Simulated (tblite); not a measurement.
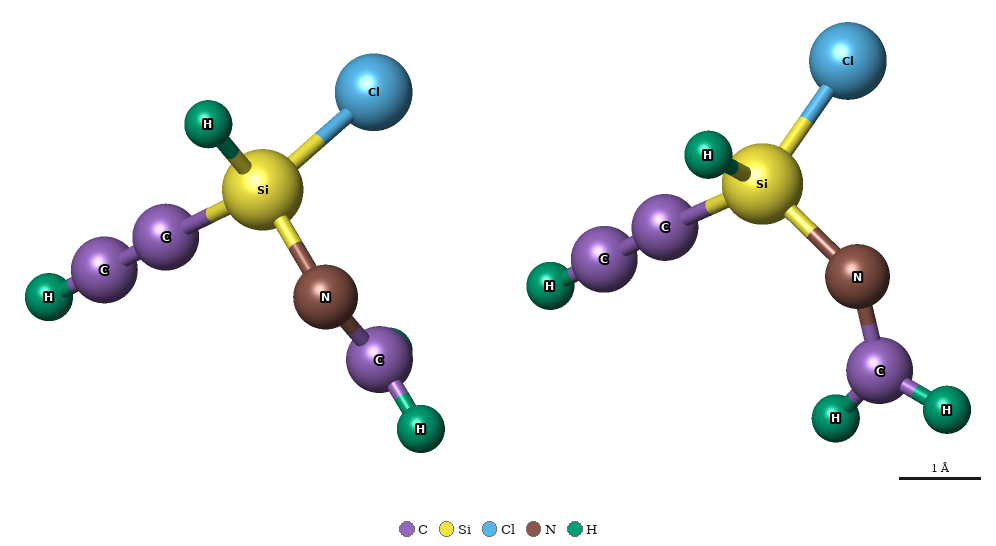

Two geometries of C₃H₄ClNSi, drawn at one scale. One is the start of a relaxation, the other its converged end. The picture is a ball-and-stick view, seen at a tilt.

Computed with tblite 0.8.0, GFN2-xTB geometry optimisation, gas phase. 

Which one is relaxed?

Answer. The right one is the relaxed one. Over 106 geometry steps the energy falls by 28.7 kJ/mol. The atom that moves furthest after the best rigid fit is an H atom (1.14 Å). By element the largest moves are H 1.14 Å, N 0.63 Å, Cl 0.50 Å, C 0.17 Å, Si 0.12 Å. Near-neighbour distances that change, for instance: C–N 1.289 → 1.246 Å, Cl–Si 2.062 → 2.020 Å, H–Si 1.489 → 1.456 Å, C–Si 1.876 → 1.855 Å. Bond angles that change, for instance: Si–N–C 116.0° → 135.8°, Cl–Si–N 110.5° → 104.5°, C–Si–N 111.0° → 116.6°. Groups turn about N–Si by about 60°.

The GFN2-xTB geometry optimisation behind this (10 atoms in its input) took 1.1 s on one thread of Intel Xeon Platinum 8259CL, with a peak memory of 0.18 GiB. The host was shared, so the time is rough.
